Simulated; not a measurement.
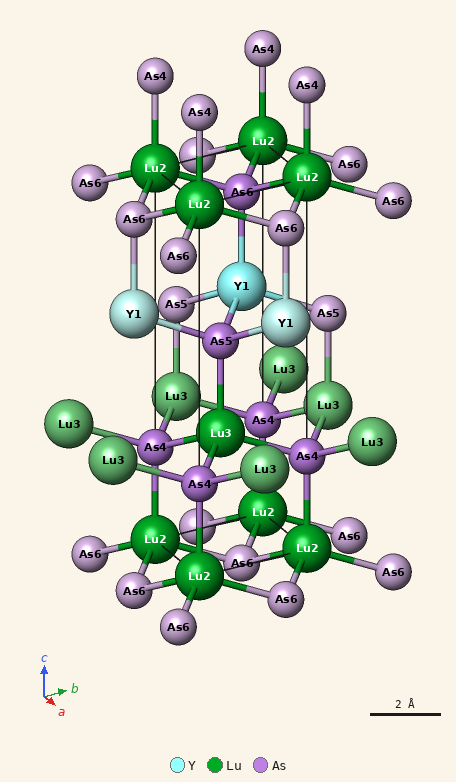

Figure 1. The structure (ball-and-stick view of the cell of the calculation, seen slightly off an axis; neighbours outside the cell are drawn fainter; atoms are numbered from 1 in the order of the input). An atom can appear more than once, as a periodic image.

# Band-structure calculation of YLu₂As₃

The run: band-structure calculation of YLu₂As₃ (6 atoms in the cell). Method and program: DFT, r2SCAN+rVV10, plane waves, PAW, no spin polarisation.

The structure was built on a prototype by a generator; it need not be a known phase. The geometry comes from this level: r2scan-rvv10. Figures and captions count atoms from 1; the log counts them from 0 in places.

## Output
```
scf.n_extra_bands = 5 over 53 filled bands (N_el = 106.0): the run solves 58 bands
Engine: dft, aarch64-unknown-linux-gnu
Pseudopotentials: kind: paw
Pseudopotential: Y, paw, valence charge 11, recommended cutoff 500 eV (meta_gga), Y.paw
Pseudopotential: Lu, paw, valence charge 25, recommended cutoff 500 eV (meta_gga), Lu.paw
Pseudopotential: As, paw, valence charge 15, recommended cutoff 500 eV (meta_gga), As.paw
Functional definition: r2SCAN+rVV10
  parameter k0 = 0.174
  parameter k1 = 0.065
  parameter a1 = 4.9479
  exchange = r2scan_x(k0 = k0, k1 = k1, a1 = a1)
  correlation = r2scan_c + rvv10(11.95, 0.0093)
Crystal: 6 atoms, lattice volume = 190.610 Å³
Basis set: ecut = 500 eV, 4859 PW (Γ), exchange–correlation on 160×160×360 points (64 copies of the dense FFT grid, shifted against one another)
Bands: 58, of which v1, the nominal top of the filled ones, is band 53 counted from 1 (52 counted from 0)
Symmetry: 6 space group operations
Space group: P3m1 (ITA 156), of the structure as read, at distance tolerance 5.8e-5 Å
k-points: 69 of 576 (time reversal used)
Non-local potential: Y, projectors of the file, l = 0: 3, l = 1: 2, l = 2: 2, l = 3: 1
Non-local potential: Lu, projectors of the file, l = 0: 3, l = 1: 2, l = 2: 2, l = 3: 3
Non-local potential: As, projectors of the file, l = 0: 2, l = 1: 2, l = 2: 3, l = 3: 1
PAW form: soft (Blöchl's): semilocal exchange-correlation on the pseudo side does not see the compensation charge
rVV10 density: all electrons in the spheres
PAW frozen core: Y, regenerated for the run's functional (the file was generated under x = pbe(κ = 0.804, μ = 0.2195149727645171), c = pbe(β = 0.06672455060314922))
PAW frozen core: Lu, regenerated for the run's functional (the file was generated under x = pbe(κ = 0.804, μ = 0.2195149727645171), c = pbe(β = 0.06672455060314922))
PAW frozen core: As, regenerated for the run's functional (the file was generated under x = pbe(κ = 0.804, μ = 0.2195149727645171), c = pbe(β = 0.06672455060314922))
PAW one-centre angular grid: Y, 590 points (default); XC on 160 Gauss nodes
PAW one-centre angular grid: Lu, 974 points (default); XC on 160 Gauss nodes
PAW one-centre angular grid: As, 590 points (default); XC on 160 Gauss nodes
Initial density: superposition of atomic densities (neutral atoms: chi_scale 0, normalization atom), corrected by the library's trained network
Initial wavefunctions: pseudopotential atomic-orbital guess
Functional: x = r2scan, c = r2scan + rvv10(b = 11.95, C = 0.0093); τ floored in thin density (d = 2e-4 eV/Å³)
SCF iter   1: F=—  HF=-47937.066579 eV  |F-HF|=—  |Δ(HF+E_count)|=         —  Δρ=6.55e-3  dr2=1.46e-1  dr2_τ=4.57e-2  ethr=1.77e-3  ⟨swp⟩=5.3  Hψ=16078  notcnv=0
preconditioner: auto → Resta (q_TF=auto, 2.474 Å⁻¹)  ε∞=8.5  [insulator: Δε(μ)=1.970 eV  Ē_g=7.089 eV  σ=0.030 eV  W_gap=1.00  n_scr=50 (ndim 8)  ℏωp=19.4 eV  f_vac=0.121  D(μ)=0.00/eV (n_scr^D=0)  ε∞_Penn≈8.5]
SCF iter   2: F=—  HF=-47937.065804 eV  |F-HF|=—  |Δ(HF+E_count)|=   7.75e-4  Δρ=4.56e-3  dr2=4.90e-2  dr2_τ=6.08e-3  ethr=1.38e-4  ⟨swp⟩=4.0  Hψ=10765  notcnv=0  defer=68
SCF iter   3: F=—  HF=-47937.043903 eV  |F-HF|=—  |Δ(HF+E_count)|=   2.19e-2  Δρ=2.47e-3  dr2=2.17e-2  dr2_τ=5.71e-4  ethr=4.62e-5  ⟨swp⟩=3.4  Hψ=8155  notcnv=0  defer=69
SCF iter   4: F=—  HF=-47937.040878 eV  |F-HF|=—  |Δ(HF+E_count)|=   3.03e-3  Δρ=8.59e-4  dr2=3.11e-3  dr2_τ=7.81e-5  ethr=2.05e-5  ⟨swp⟩=3.6  Hψ=8608  notcnv=0  defer=68
SCF iter   5: F=—  HF=-47937.040540 eV  |F-HF|=—  |Δ(HF+E_count)|=   3.38e-4  Δρ=3.61e-4  dr2=5.10e-4  dr2_τ=8.84e-6  ethr=2.93e-6  ⟨swp⟩=2.8  Hψ=7453  notcnv=0  defer=68
SCF iter   6: F=—  HF=-47937.040571 eV  |F-HF|=—  |Δ(HF+E_count)|=   3.12e-5  Δρ=1.14e-4  dr2=6.59e-5  dr2_τ=8.57e-7  ethr=4.81e-7  ⟨swp⟩=2.1  Hψ=7390  notcnv=0  defer=68
SCF iter   7: F=—  HF=-47937.040632 eV  |F-HF|=—  |Δ(HF+E_count)|=   6.11e-5  Δρ=9.48e-5  dr2=1.48e-5  dr2_τ=2.04e-6  ethr=6.21e-8  ⟨swp⟩=3.0  Hψ=8116  notcnv=0  defer=68
SCF iter   8: F=—  HF=-47937.040612 eV  |F-HF|=—  |Δ(HF+E_count)|=   2.04e-5  Δρ=3.60e-5  dr2=2.92e-6  dr2_τ=1.91e-7  ethr=1.39e-8  ⟨swp⟩=3.0  Hψ=8562  notcnv=0  defer=68
SCF iter   9: F=—  HF=-47937.040613 eV  |F-HF|=—  |Δ(HF+E_count)|=   1.33e-6  Δρ=1.11e-5  dr2=3.38e-7  dr2_τ=5.31e-8  ethr=2.76e-9  ⟨swp⟩=2.1  Hψ=7604  notcnv=0  defer=68
SCF iter  10: F=-47937.040613 eV  HF=-47937.040613 eV  |F-HF|=3.16e-9  |Δ(HF+E_count)|=   1.33e-8  Δρ=2.82e-6  dr2=1.97e-8  dr2_τ=2.36e-9  ethr=9.43e-11  ⟨swp⟩=16.8  Hψ=38791  notcnv=0
SCF 1 converged in 10 iterations: F = -47937.040613 eV  dr2 = 1.97e-8
  Residual-converged pass: ⟨swp⟩=1.0  Hψ=4280  notcnv=0  max |occ|·‖R‖ = 7.1e-9 eV (tolerance 1.0e-8 eV)  dr2=1.97e-8  dr2_τ=2.36e-9  dr2_onsite=3.58e-8  max |Δocc| = 3.7e-24
  greatest PAW one-centre occupation: 0.999 electrons in one spin orbital (limit 2), on the As atom at site 4 (counted from 0), in its partial waves of l = 2
```

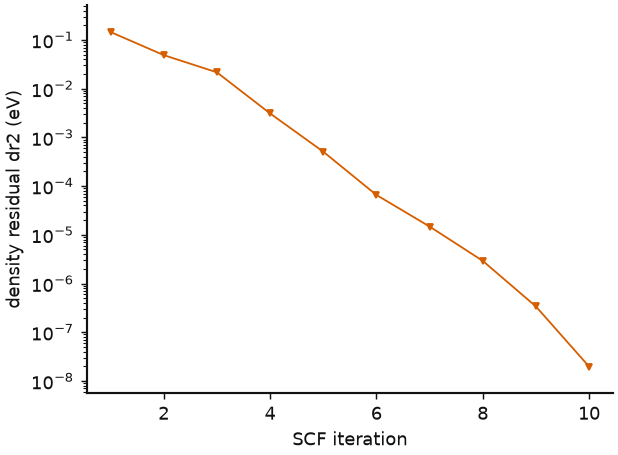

Figure 2. Convergence of the self-consistent field: density residual dr2 against the SCF iteration. The residual falls at every step.

```
NSCF: frozen V_eff on 6 k-points
SCF converged after 10 iterations
Free energy (F): -47937.040613 eV
Harris-Foulkes:  -47937.040613 eV  (|F-HF|=3.16e-9)
Internal energy: -47937.040613 eV  (E = F + TS)
E sigma→0 (E₀):  -47937.040613 eV
Fermi energy:    7.948285 eV
--- Per-component energies (eV) ---
  E_band       = -1219.814362
  E_kinetic    = 1451.776694
  E_local      = -23824.397504  (includes V_loc(G=0)·N_el)
  E_nonlocal   = -820.565415
  E_hartree    = 10818.550892
  E_xc         = -810.200820
  E_vxc        = -1058.069021  (∫ρ·V_xc dr)
  E_paw        = -23151.324549  (= ΣΔE_a)
  E_vpaw       = 1337.355750  (= ΣTr[D̂ρ^β])
  E_aug_tail   = 0.000025  (compensation charges beyond the density's cutoff)
  E_vtau       = 56.992833  (kinetic-family band-sum trace: ∫τ·v_τ [+ j·A + Jᵃ·Aᵃ] dr)
  E_ewald      = -11597.708805
  E_core_change = -3.171131  (= ΣΔE_core)
  E_smearing   = -0.000000  (= −TS)
  E_closure    = 0.000000  (closes the sum)
  Σ components = -47937.040613   (vs F -47937.040613, Δ=0.00e0)
--- Forces (eV/Å), atoms counted from 1 ---
  atom   1  Y      0.00000000    -0.00000000     0.00156205
  atom   2  Lu     0.00000000    -0.00000000     0.00227893
  atom   3  Lu     0.00000000    -0.00000000    -0.00064785
  atom   4  As    -0.00000000     0.00000000    -0.00025018
  atom   5  As    -0.00000000     0.00000000    -0.00144168
  atom   6  As    -0.00000000     0.00000000    -0.00152312
  max |Σ_I F_I| component: 2.19e-5 eV/Å
--- Stress (GPa, compression-positive) ---
       -0.019026      -0.000000      -0.000000
       -0.000000      -0.019026      -0.000000
       -0.000000      -0.000000      -0.017494
  P = ⅓ Tr σ = -0.0185 GPa (-0.185 kbar)
--- Band table (eV; the first three rows and the last of 69) ---
  k-point 0: bands = ["-49.8382", "-49.8367", "-36.1402", "-26.6549", "-26.6549", "-26.6523", "-26.6422", "-26.6422", "-26.6388", "-26.6380", "-26.6380", "-26.6274", "-26.6274", "-26.6268", "-26.6268", "-26.6250", "-26.6138", "-26.6138", "-19.9015", "-19.8727", "-19.8645", "-19.8645", "-19.8573", "-19.8573", "-15.4981", "-15.4635", "-15.4635", "-2.7270", "-2.2484", "-2.1471", "3.0283", "3.0299", "3.0299", "3.0322", "3.0322", "3.0368", "3.0482", "3.0482", "3.0542", "3.0542", "3.0556", "3.0563", "3.0612", "3.0654", "5.0608", "5.2361", "6.3015", "6.3015", "6.3030", "6.5310", "6.5310", "6.5528", "6.5528", "10.0860", "10.7482", "10.7482", "11.0198", "11.0198"]
  k-point 1: bands = ["-49.8382", "-49.8367", "-36.1402", "-26.6549", "-26.6549", "-26.6523", "-26.6422", "-26.6422", "-26.6388", "-26.6380", "-26.6380", "-26.6274", "-26.6274", "-26.6268", "-26.6268", "-26.6250", "-26.6138", "-26.6138", "-19.9015", "-19.8726", "-19.8645", "-19.8645", "-19.8573", "-19.8573", "-15.4981", "-15.4635", "-15.4635", "-2.6893", "-2.3727", "-2.0601", "3.0282", "3.0299", "3.0299", "3.0323", "3.0323", "3.0380", "3.0482", "3.0482", "3.0534", "3.0541", "3.0541", "3.0563", "3.0612", "3.0658", "4.9793", "5.4266", "6.1477", "6.3255", "6.3255", "6.4735", "6.4735", "6.5840", "6.5840", "10.3593", "10.7132", "10.7132", "10.9894", "10.9894"]
  k-point 2: bands = ["-49.8382", "-49.8367", "-36.1402", "-26.6549", "-26.6549", "-26.6523", "-26.6422", "-26.6422", "-26.6388", "-26.6380", "-26.6380", "-26.6274", "-26.6274", "-26.6268", "-26.6268", "-26.6250", "-26.6138", "-26.6138", "-19.9015", "-19.8726", "-19.8645", "-19.8645", "-19.8573", "-19.8573", "-15.4981", "-15.4635", "-15.4635", "-2.6246", "-2.4828", "-2.0143", "3.0281", "3.0299", "3.0299", "3.0323", "3.0323", "3.0397", "3.0483", "3.0483", "3.0510", "3.0540", "3.0540", "3.0563", "3.0612", "3.0661", "4.9379", "5.6891", "5.8833", "6.3746", "6.3746", "6.4094", "6.4094", "6.5967", "6.5967", "10.7007", "10.7007", "10.7615", "10.9461", "10.9461"]
  k-point 68: bands = ["-49.8376", "-49.8361", "-36.1373", "-26.6538", "-26.6523", "-26.6520", "-26.6422", "-26.6422", "-26.6389", "-26.6375", "-26.6353", "-26.6271", "-26.6270", "-26.6259", "-26.6251", "-26.6241", "-26.6139", "-26.6139", "-19.9007", "-19.8996", "-19.8897", "-19.8803", "-19.8783", "-19.8716", "-15.5332", "-15.5030", "-15.4858", "-1.8832", "-1.8528", "-1.8252", "3.0025", "3.0050", "3.0326", "3.0349", "3.0434", "3.0445", "3.0450", "3.0462", "3.0476", "3.0491", "3.0510", "3.0520", "3.0582", "3.0637", "5.2972", "5.3165", "5.5533", "5.7955", "5.8139", "6.0307", "6.7220", "6.8632", "6.8838", "9.3049", "9.4768", "9.5319", "10.7875", "10.8730"]
```

## File rho_z.tsv
```
# z_ang	rho[e/angstrom^3]
# format = dft-planar-average/11
# lattice	4.477026285	-0.000000000	0.000000000
# lattice	-2.238513142	3.877218496	0.000000000
# lattice	0.000000000	0.000000000	10.980831220
# sites	6
# site	39	0.000000000	2.584812331	7.328979955
# site	71	0.000000000	0.000000000	11.008245790
# site	71	2.238513142	1.292406165	3.627077303
# site	33	0.000000000	0.000000000	2.748428121
# site	33	2.238513142	1.292406165	6.342994691
# site	33	0.000000000	2.584812331	10.122391212
0.000000	1.722080e0
0.122009	1.629860e0
0.244018	1.333823e0
0.366028	9.553228e-1
0.488037	6.137199e-1
0.610046	3.660238e-1
0.732055	2.125798e-1
0.854065	1.287898e-1
0.976074	8.826024e-2
1.098083	7.127032e-2
1.220092	6.652562e-2
1.342102	6.903173e-2
1.464111	7.639607e-2
1.586120	8.768638e-2
1.708129	1.029026e-1
1.830139	1.224463e-1
1.952148	1.490262e-1
2.074157	1.920446e-1
2.196166	2.718115e-1
2.318175	4.151731e-1
2.440185	6.319100e-1
2.562194	8.809335e-1
2.684203	1.070302e0
2.806212	1.122981e0
2.928222	1.054493e0
3.050231	9.738471e-1
3.172240	1.001890e0
3.294249	1.184285e0
3.416259	1.458173e0
3.538268	1.679726e0
3.660277	1.708040e0
3.782286	1.502950e0
3.904296	1.148408e0
4.026305	7.764663e-1
4.148314	4.783822e-1
4.270323	2.795263e-1
4.392332	1.639866e-1
4.514342	1.044443e-1
4.636351	7.737571e-2
4.758360	6.725089e-2
4.880369	6.640699e-2
5.002379	7.145643e-2
5.124388	8.074323e-2
5.246397	9.390526e-2
5.368406	1.110801e-1
5.490416	1.334512e-1
5.612425	1.666167e-1
5.734434	2.254551e-1
5.856443	3.351569e-1
5.978453	5.172134e-1
6.100462	7.565743e-1
6.222471	9.790984e-1
6.344480	1.085269e0
6.466489	1.030825e0
6.588499	8.690598e-1
6.710508	7.014596e-1
6.832517	5.949276e-1
6.954526	5.519810e-1
7.076536	5.410456e-1
7.198545	5.346125e-1
7.320554	5.207230e-1
7.442563	4.945529e-1
7.564573	4.508613e-1
7.686582	3.865120e-1
7.808591	3.070291e-1
7.930600	2.260131e-1
8.052610	1.572045e-1
8.174619	1.078125e-1
8.296628	7.786067e-2
8.418637	6.323260e-2
8.540647	5.899257e-2
8.662656	6.141348e-2
8.784665	6.838607e-2
8.906674	7.903382e-2
9.028683	9.333034e-2
9.150693	1.115761e-1
9.272702	1.350616e-1
9.394711	1.696495e-1
9.516720	2.305743e-1
9.638730	3.433522e-1
9.760739	5.293235e-1
9.882748	7.729366e-1
10.004757	1.000148e0
10.126767	1.115944e0
10.248776	1.088785e0
10.370785	9.928125e-1
10.492794	9.562679e-1
10.614804	1.067067e0
10.736813	1.313438e0
10.858822	1.583525e0
```

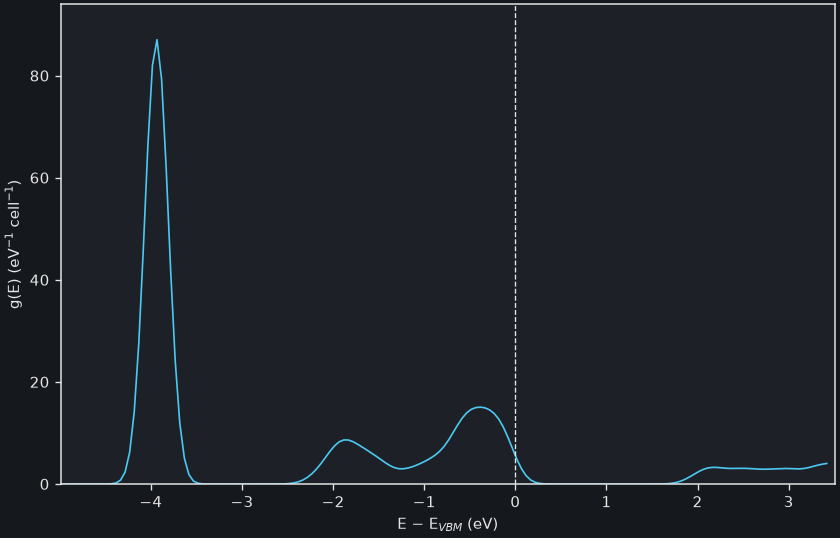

Figure 3. Density of states (the curve is built from the levels of the k mesh with Gaussians 0.3 eV wide, which also blur the band edges), with energies from the valence-band top. There is a gap of 1.89 eV on the k-point mesh. Small ripples come from the finite k-point mesh.

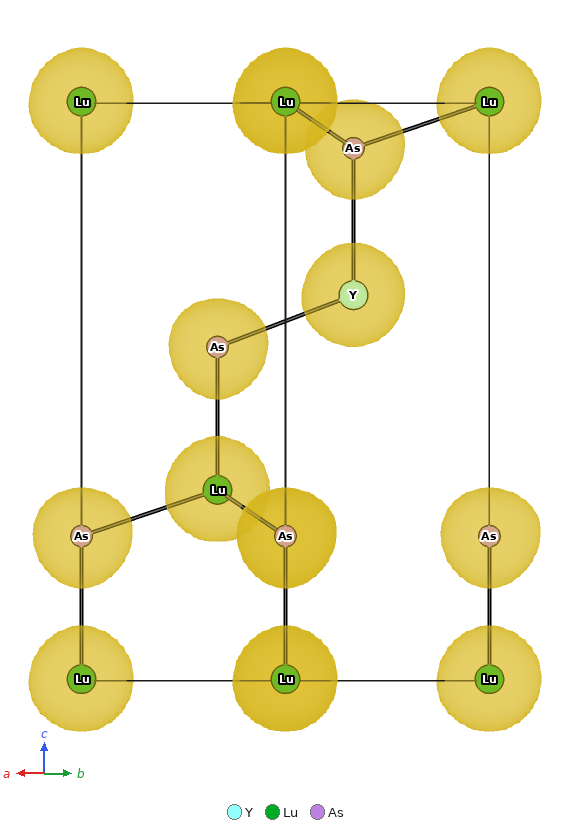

Figure 4. Isosurface of the valence pseudo-density at 0.6 e/Å³ (yellow), seen along [110]. Sticks mark near contacts. The outline is the cell set on symmetry axes. At this value the density breaks into separate islands; it holds about 80 % of the electrons treated as valence (semicore included). It is pinched off along the Lu–As (2.72 Å) and Y–As (2.77 Å) contacts. On the grid the lowest density along these lines, outside the cores, is 0.35 e/Å³ (Lu–As, 2.72 Å) and 0.32 e/Å³ (Y–As, 2.77 Å). The fields are those of the smooth PAW valence density.

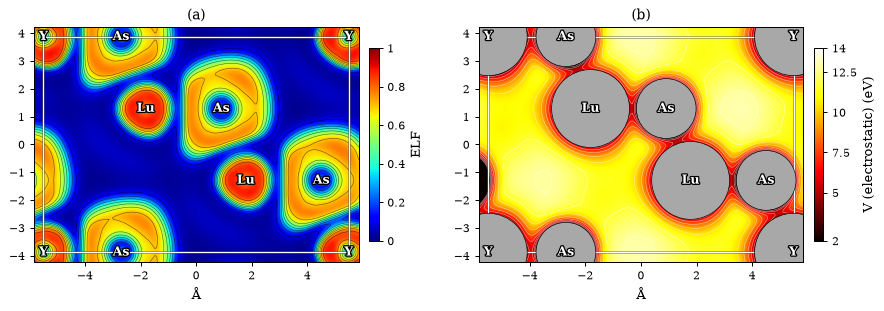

Figure 5. (a) ELF; (b) electrostatic potential energy of an electron on the (110) plane of the conventional cell. Grey discs, where drawn, cover atomic cores. Atoms in the plane: Y, Lu and As. Lu–As (2.72 Å): the ELF is about 0.45 at the midpoint. Y–As (2.77 Å): the ELF is about 0.45 at the midpoint. The strong features right at Y and Lu lie inside the PAW spheres (semicore, d or f shells) and say nothing about bonding. Outside the cores the potential energy rises away from the atoms and is highest about 2.6 Å from the nearest atoms; outside the discs it spans about 11 eV, and its zero is arbitrary.

The run was set up as follows.

## Input file
```yaml
crystal:
  lattice:
    - [4.4770262849, 0.0, 0.0]
    - [-2.2385131424, 3.8772184961, 0.0]
    - [0.0, 0.0, 10.9808312195]
  atoms:
    - { symbol: "Y", position: [0.3333333333, 0.6666666667, 0.6674339864] }
    - { symbol: Lu, position: [0.0, 0.0, 1.0024965843] }
    - { symbol: Lu, position: [0.6666666667, 0.3333333333, 0.3303099037] }
    - { symbol: As, position: [0.0, 0.0, 0.2502932671] }
    - { symbol: As, position: [0.6666666667, 0.3333333333, 0.5776424903] }
    - { symbol: As, position: [0.3333333333, 0.6666666667, 0.9218237681] }
kpoints:
  mp_grid: { grid: [12, 12, 4] }
  band_path:
    path:
      - [0.0, 0.0, 0.0]
      - [0.5, 0.0, 0.0]
      - [0.3333333333, 0.3333333333, 0.0]
      - [0.0, 0.0, 0.5]
      - [0.5, 0.0, 0.5]
      - [0.3333333333, 0.3333333333, 0.5]
    npoints: 1
hamiltonian:
  xc: r2scan
  dispersion: rvv10
scf:
  occupations: { method: fermi_dirac, width: 0.03 }
  n_extra_bands: 5
output:
  forces: true
  stress: true
  eigenvalues: true
  write_density: true
  write_potential: true
  elf: true
  volumetric_format: npy
```

Command:
```bash
dft run input.yaml --threads 2 --pin off --max-ram 2211MiB --backend cpu --events-out ev --progress --plain --runs-dir out
```

## Results in brief

```csv
quantity,value
outcome,converged
space group (tolerance 0.01 Å),P3m1 (156)
electrons treated,106
free energy,−47937.0406 eV
Fermi energy,7.948 eV
gap on the k-point mesh,1.89 eV
pressure,−0.02 GPa
largest force (length of the vector),0.002 eV/Å
hardware,"2 threads of Arm Neoverse V2, 24 GiB of memory available, shared host"
wall time,2.6 min (CPU time 5.1 min)
peak memory,1.4 GiB
```
